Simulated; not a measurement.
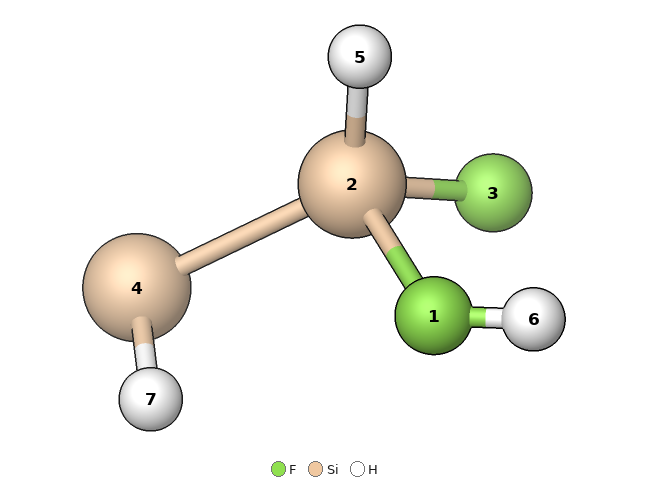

The atoms are numbered. State: charge +1, singlet. The computed structure is the end point of a PBE0-D4/def2-TZVP optimisation. No frequency run is at hand to confirm it as a minimum.

Estimate the angles Si2–F1–H6, F1–Si2–F3, F1–Si2–Si4, F1–Si2–H5, F3–Si2–Si4, F3–Si2–H5, Si4–Si2–H5, Si2–Si4–H7.

| angle | degrees |
| --- | --- |
| Si2–F1–H6 | 121.6 |
| F1–Si2–F3 | 91.9 |
| F1–Si2–Si4 | 110.3 |
| F1–Si2–H5 | 93.4 |
| F3–Si2–Si4 | 116.2 |
| F3–Si2–H5 | 109.6 |
| Si4–Si2–H5 | 126.7 |
| Si2–Si4–H7 | 84.7 |

Time and hardware: the PBE0-D4/def2-TZVP run behind this (7 atoms in its input) needed 46 s (wall time) on 2 threads of Arm Neoverse V1. The host was shared with other jobs. The program was a development build.
